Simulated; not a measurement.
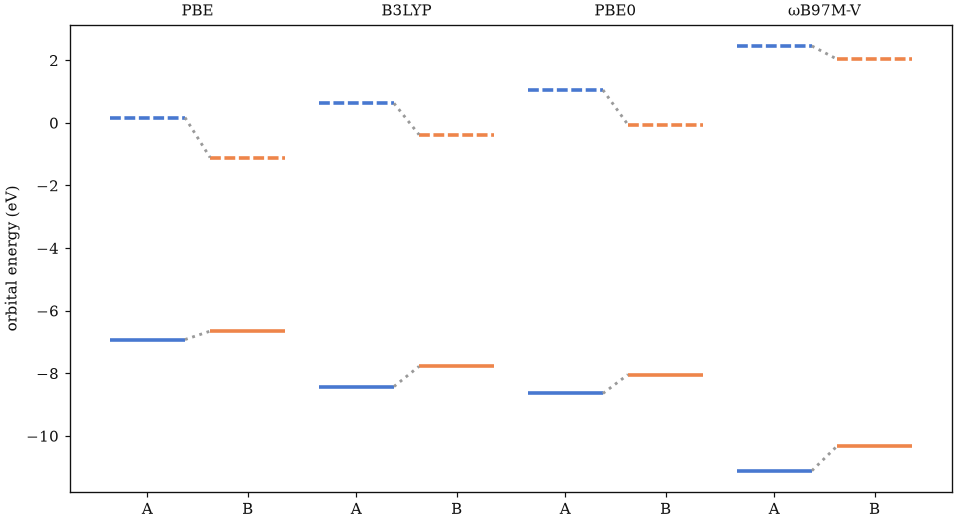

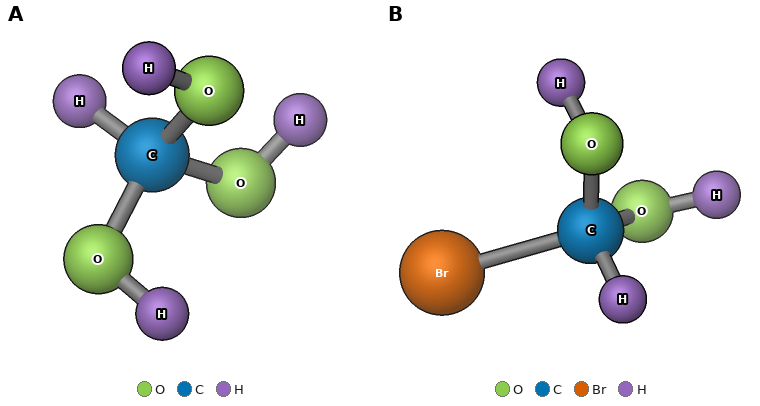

One change: A, CH₄O₃ (SMILES OC(O)O), becomes B, CH₃BrO₂ (SMILES OC(O)Br). OH on C is replaced by Br. HOMO (solid) and LUMO (dashed) computed in def2-TZVPP at PBE0-D4/def2-TZVP geometries, both minima by their frequencies, gas phase. Empty levels above zero depend strongly on the basis.

**What does the change do to HOMO and LUMO?**

PBE: the HOMO rises by 0.27 eV, the LUMO falls by 1.28 eV, and the separation goes from 7.09 to 5.55 eV. B3LYP: the HOMO rises by 0.65 eV, the LUMO falls by 1.00 eV, and the separation goes from 9.05 to 7.40 eV. PBE0: the HOMO rises by 0.60 eV, the LUMO falls by 1.11 eV, and the separation goes from 9.70 to 7.98 eV. ωB97M-V: the HOMO rises by 0.78 eV, the LUMO falls by 0.42 eV, and the separation goes from 13.57 to 12.36 eV.

**Do the functionals agree on the effect?**

They agree on the direction for both levels; the HOMO shift lies between 0.27 and 0.78 eV and the LUMO shift between −1.28 and −0.42 eV, while the separations themselves differ by up to 6.8 eV between functionals.
